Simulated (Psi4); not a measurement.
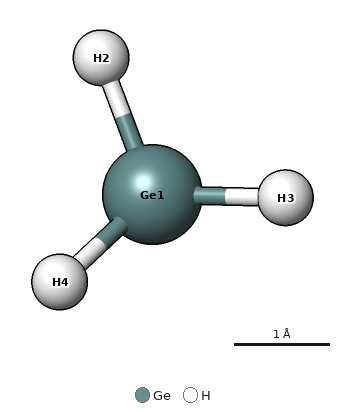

The starting structure (ball-and-stick view, seen at a tilt; atoms are numbered from 1 in the order of the input). Sticks mark near contacts.

## Molecular dynamics, with input and output: GeH$_{3}$ (part 1 of 2)

System: GeH$_{3}$, multiplicity 2.
Method: TPSS/6-31G, UKS, dispersion D3(BJ) (Psi4 1.11).

The geometry comes from this level: PBE0-D4/def2-TZVP.

### Input file (geh3_ase.py)
```python
import numpy as np
from ase.calculators.psi4 import Psi4
from ase.io import read
from ase import units
from ase.md.velocitydistribution import MaxwellBoltzmannDistribution, Stationary
from ase.md.verlet import VelocityVerlet

mol = read('geh3.xyz')
calc = Psi4(atoms=mol, method='tpss-d3(bj)', basis='6-31G', memory='1600MB', num_threads=1, charge=0, multiplicity=2, label='geh3', reference='uks')
calc.psi4.set_options({'df_basis_scf': 'def2-universal-jkfit'})
mol.calc = calc

MaxwellBoltzmannDistribution(mol, temperature_K=100.0, rng=np.random.default_rng(971))
Stationary(mol)
dyn = VelocityVerlet(mol, 1.0 * units.fs)
def show():
    ep, ek = mol.get_potential_energy(), mol.get_kinetic_energy()
    print(f'step {dyn.nsteps:3d}  Epot {ep:14.6f}  Ekin {ek:9.6f}  Etot {ep + ek:14.6f} eV  T {mol.get_temperature():7.1f} K')
dyn.attach(show)
dyn.run(25)
```

### File geh3.xyz
```
4
GeH3
Ge     0.214600    -0.125900    -0.249400
H      1.055000     0.109600     1.018300
H     -0.882800    -1.175900    -0.000100
H     -0.386800     1.192200    -0.768800
```

Launched with:
```bash
python geh3_ase.py
```

### What the program printed
```
gradient() will perform analytic gradient computation.

   => Loading Basis Set <=

    Name: 6-31G
    Role: ORBITAL
    Keyword: BASIS

   => TPSS-D3(BJ): Empirical Dispersion <=

        s6 =       1.000000
        s8 =       1.943500
        a1 =       0.453500
        a2 =       4.475200

         ---------------------------------------------------------
                                   SCF
                              UKS Reference
                        1 Threads,   1525 MiB Core
         ---------------------------------------------------------

  ==> Geometry <==

    Molecular point group: c1
    Full point group: C1

    Geometry (in Angstrom), charge = 0, multiplicity = 2:

       Center              X                  Y                   Z               Mass
    ------------   -----------------  -----------------  -----------------  -----------------
         GE           0.012895452340    -0.006980662901    -0.011520832823    73.921177761000
         H            0.727012828563     0.415333761951     1.300485238722     1.007825032230
         H           -1.042452046084    -1.126039071303     0.246737867230     1.007825032230
         H           -0.630406533731     1.222717619685    -0.702201893126     1.007825032230

  Running in c1 symmetry.

  Rotational constants: A =      4.28829  B =      4.21598  C =      2.54601 [cm^-1]
  Rotational constants: A = 128559.84737  B = 126391.93543  C =  76327.37367 [MHz]
  Nuclear repulsion =   33.308603332050190

  Charge       = 0
  Multiplicity = 2
  Electrons    = 35
  Nalpha       = 18
  Nbeta        = 17

  ==> Algorithm <==

  SCF Algorithm Type is DF.
  DIIS enabled.
  MOM disabled.
  Fractional occupation disabled.
  Guess Type is SAD.
  Energy threshold   = 1.00e-08
  Density threshold  = 1.00e-08
  Integral threshold = 1.00e-12

  ==> Primary Basis <==

  Basis Set: 6-31G
    Blend: 6-31G
    Number of shells: 17
    Number of basis functions: 35
    Number of Cartesian functions: 35
    Spherical Harmonics?: false
    Max angular momentum: 2

  ==> DFT Potential <==

   => LibXC <=

    Version 7.1.2

   => Composite Functional: TPSS-D3BJ2B <=

    TPSS Meta-GGA XC Functional

    Deriv               =              1
    GGA                 =           TRUE
    Meta                =           TRUE

    Exchange Hybrid     =          FALSE
    MP2 Hybrid          =          FALSE

   => Exchange Functionals <=

    1.0000   XC_MGGA_X_TPSS

   => Correlation Functionals <=

    1.0000   XC_MGGA_C_TPSS

   => LibXC Density Thresholds  <==

    XC_MGGA_C_TPSS:  1.00E-15
    XC_MGGA_X_TPSS:  1.00E-15

   => Molecular Quadrature <=

    Radial Scheme          =       TREUTLER
    Pruning Scheme         =           NONE
    Nuclear Scheme         =       TREUTLER

    Blocking Scheme        =         OCTREE
    BS radius alpha        =              1
    Pruning alpha          =              1
    Radial Points          =             75
    Spherical Points       =            302
    Total Points           =          87590
    Total Blocks           =            716
    Max Points             =            256
    Max Functions          =             35
    Weights Tolerance      =       1.00E-15

   => Loading Basis Set <=

    Name: DEF2-UNIVERSAL-JKFIT
    Role: JKFIT
    Keyword: DF_BASIS_SCF

  ==> Integral Setup <==

  DFHelper Memory: AOs need 0.006 GiB; user supplied 0.944 GiB.
  SCF_SUBTYPE=INCORE selected. In-core MEM_DF algorithm will be used.
  Using in-core AOs.

  ==> MemDFJK: Density-Fitted J/K Matrices <==

    J tasked:                   Yes
    K tasked:                    No
    wK tasked:                   No
    Memory [MiB]:               966
    Algorithm:                 Core
    Schwarz Cutoff:           1E-12
    Mask sparsity (%):       0.0000
    Fitting Condition:        1E-10

   => Auxiliary Basis Set <=

  Basis Set: DEF2-UNIVERSAL-JKFIT
    Blend: DEF2-UNIVERSAL-JKFIT
    Number of shells: 78
    Number of basis functions: 431
    Number of Cartesian functions: 431
    Spherical Harmonics?: false
    Max angular momentum: 5

  Cached 100.0% of DFT collocation blocks in 0.174 [GiB].

  Minimum eigenvalue in the overlap matrix is 8.0834263622E-04.
  Reciprocal condition number of the overlap matrix is 1.7875201171E-04.
    Using symmetric orthogonalization.

  ==> Pre-Iterations <==

  SCF Guess: Superposition of Atomic Densities via on-the-fly atomic UHF (no occupation information).

   -------------------------
    Irrep   Nso     Nmo
   -------------------------
     A         35      35
   -------------------------
    Total      35      35
   -------------------------

  ==> Iterations <==

                           Total Energy        Delta E     RMS |[F,P]|

   @DF-UKS iter SAD: -2075.25853809541422   -2.07526e+03   0.00000e+00
   @DF-UKS iter   1: -2076.80241534086917   -1.54388e+00   8.36723e-02 DIIS/ADIIS
   @DF-UKS iter   2: -2062.45016953592312    1.43522e+01   2.55766e-01 ADIIS
   @DF-UKS iter   3: -2077.74529513807920   -1.52951e+01   5.94288e-02 DIIS/ADIIS
   @DF-UKS iter   4: -2078.34362818718137   -5.98333e-01   9.02762e-03 DIIS/ADIIS
   @DF-UKS iter   5: -2078.35654298299050   -1.29148e-02   1.21569e-03 DIIS/ADIIS
   @DF-UKS iter   6: -2078.35683525440891   -2.92271e-04   5.54188e-05 DIIS
   @DF-UKS iter   7: -2078.35683849171483   -3.23731e-06   6.21927e-06 DIIS
   @DF-UKS iter   8: -2078.35683857582399   -8.41092e-08   2.09517e-06 DIIS
   @DF-UKS iter   9: -2078.35683858419088   -8.36690e-09   3.61608e-07 DIIS
   @DF-UKS iter  10: -2078.35683858449056   -2.99679e-10   9.18344e-08 DIIS
   @DF-UKS iter  11: -2078.35683858449920   -8.64020e-12   2.96288e-08 DIIS
   @DF-UKS iter  12: -2078.35683858450284   -3.63798e-12   9.30254e-10 DIIS
  Energy and wave function converged.

  ==> Post-Iterations <==

   Electrons on quadrature grid:
      Nalpha   =   17.9999993435 ; deviation = -6.565e-07
      Nbeta    =   16.9999998318 ; deviation = -1.682e-07
      Ntotal   =   34.9999991754 ; deviation = -8.246e-07

   @Spin Contamination Metric:   1.165084463E-03
   @S^2 Expected:                7.500000000E-01
   @S^2 Observed:                7.511650845E-01
   @S   Expected:                5.000000000E-01
   @S   Observed:                5.000000000E-01

    Orbital Energies [Eh]
    ---------------------

    Alpha Occupied:

       1A   -397.654835     2A    -49.247361     3A    -43.789618
       4A    -43.788251     5A    -43.788246     6A     -5.990678
       7A     -4.180590     8A     -4.177706     9A     -4.177696
      10A     -1.033709    11A     -1.033621    12A     -1.032904
      13A     -1.029560    14A     -1.029494    15A     -0.514552
      16A     -0.326053    17A     -0.325596    18A     -0.195729

    Alpha Virtual:

      19A      0.034592    20A      0.037252    21A      0.038930
      22A      0.104008    23A      0.159136    24A      0.159636
      25A      0.170599    26A      0.912803    27A      0.949567
      28A      0.949920    29A      1.877234    30A      2.721133
      31A      2.721182    32A      2.743488    33A      2.777812
      34A      2.779398    35A     71.022779

    Beta Occupied:

       1A   -397.653746     2A    -49.247087     3A    -43.788060
       4A    -43.787873     5A    -43.787870     6A     -5.988982
       7A     -4.177009     8A     -4.176622     9A     -4.176614
      10A     -1.031223    11A     -1.031109    12A     -1.028194
      13A     -1.026701    14A     -1.026660    15A     -0.493683
      16A     -0.316819    17A     -0.316406

    Beta Virtual:

      18A     -0.134551    19A      0.047139    20A      0.053123
      21A      0.054523    22A      0.116607    23A      0.170288
      24A      0.170768    25A      0.200120    26A      0.923546
      27A      0.960996    28A      0.961541    29A      1.894196
      30A      2.732567    31A      2.732582    32A      2.759844
      33A      2.785873    34A      2.787434    35A     71.029428

    Final Occupation by Irrep:
              A
    DOCC [    17 ]
    SOCC [     1 ]
    NA   [    18 ]
    NB   [    17 ]

  @DF-UKS Final Energy: -2078.35683858450284

   => Energetics <=

    Nuclear Repulsion Energy =             33.3086033320501897
    One-Electron Energy =               -2962.6905333287004396
    Two-Electron Energy =                 931.1284579841319555
    DFT Exchange-Correlation Energy =     -80.1016992983116296
    Empirical Dispersion Energy =          -0.0016672736729429
    VV10 Nonlocal Energy =                  0.0000000000000000
    Total Energy =                      -2078.3568385845028388

  UHF NO Occupations:
  HONO-2 :   16  A 1.9998222
  HONO-1 :   17  A 1.9997720
  HONO-0 :   18  A 1.0000000
  LUNO+0 :   19  A 0.0002280
  LUNO+1 :   20  A 0.0001778
  LUNO+2 :   21  A 0.0001732
  LUNO+3 :   22  A 0.0000016

Computation Completed

Properties will be evaluated at   0.000000,   0.000000,   0.000000 [a0]

Properties computed using the SCF density matrix

 Multipole Moments:

 ------------------------------------------------------------------------------------
     Multipole            Electronic (a.u.)      Nuclear  (a.u.)        Total (a.u.)
 ------------------------------------------------------------------------------------

 L = 1.  Multiply by 2.5417464519 to convert [e a0] to [Debye]
 Dipole X            :          1.0004464           -1.0075855           -0.0071391
 Dipole Y            :         -0.5396702            0.5454337            0.0057636
 Dipole Z            :         -0.8930044            0.9001797            0.0071752
 Magnitude           :                                                    0.0116477

 ------------------------------------------------------------------------------------

	total time  =          4 seconds =       0.07 minutes

         ------------------------------------------------------------
                                   SCF GRAD
         ------------------------------------------------------------

  ==> Geometry <==

    Molecular point group: c1
    Full point group: C1

    Geometry (in Angstrom), charge = 0, multiplicity = 2:

       Center              X                  Y                   Z               Mass
    ------------   -----------------  -----------------  -----------------  -----------------
         GE           0.012895452340    -0.006980662901    -0.011520832823    73.921177761000
         H            0.727012828563     0.415333761951     1.300485238722     1.007825032230
         H           -1.042452046084    -1.126039071303     0.246737867230     1.007825032230
         H           -0.630406533731     1.222717619685    -0.702201893126     1.007825032230

  Nuclear repulsion =   33.308603332050190

  ==> Basis Set <==

  Basis Set: 6-31G
    Blend: 6-31G
    Number of shells: 17
    Number of basis functions: 35
    Number of Cartesian functions: 35
    Spherical Harmonics?: false
    Max angular momentum: 2

  ==> DFJKGrad: Density-Fitted SCF Gradients <==

    Gradient:                    1
    J tasked:                  Yes
    K tasked:                   No
    wK tasked:                  No
    Integrals threads:           1
    Memory [MiB]:             1144
    Schwarz Cutoff:          1E-12
    Fitting Condition:       1E-10

   => Auxiliary Basis Set <=

  Basis Set: DEF2-UNIVERSAL-JKFIT
    Blend: DEF2-UNIVERSAL-JKFIT
    Number of shells: 78
    Number of basis functions: 431
    Number of Cartesian functions: 431
    Spherical Harmonics?: false
    Max angular momentum: 5

  ==> DFT Potential <==

   => LibXC <=

    Version 7.1.2

   => Composite Functional: TPSS-D3BJ2B <=

    TPSS Meta-GGA XC Functional

    Deriv               =              1
    GGA                 =           TRUE
    Meta                =           TRUE

    Exchange Hybrid     =          FALSE
    MP2 Hybrid          =          FALSE

   => Exchange Functionals <=

    1.0000   XC_MGGA_X_TPSS

   => Correlation Functionals <=

    1.0000   XC_MGGA_C_TPSS

   => LibXC Density Thresholds  <==

    XC_MGGA_C_TPSS:  1.00E-15
    XC_MGGA_X_TPSS:  1.00E-15

   => Molecular Quadrature <=

    Radial Scheme          =       TREUTLER
    Pruning Scheme         =           NONE
    Nuclear Scheme         =       TREUTLER

    Blocking Scheme        =         OCTREE
    BS radius alpha        =              1
    Pruning alpha          =              1
    Radial Points          =             75
    Spherical Points       =            302
    Total Points           =          87590
    Total Blocks           =            716
    Max Points             =            256
    Max Functions          =             35
    Weights Tolerance      =       1.00E-15

  -Total Gradient:
     Atom            X                  Y                   Z
    ------   -----------------  -----------------  -----------------
       1        0.002041482557     0.000960155586    -0.001447844375
       2        0.001116500511     0.000954267693     0.001533684936
       3       -0.002826539162    -0.003217549157     0.000436335920
       4       -0.000321945797     0.001307544579    -0.000528351687

	total time  =          1 seconds =       0.02 minutes
```

Run time: the Psi4 run behind this (4 atoms in its input) needed 2.2 min on one thread of Intel Xeon 6975P-C (Granite Rapids). The host was shared with other jobs.
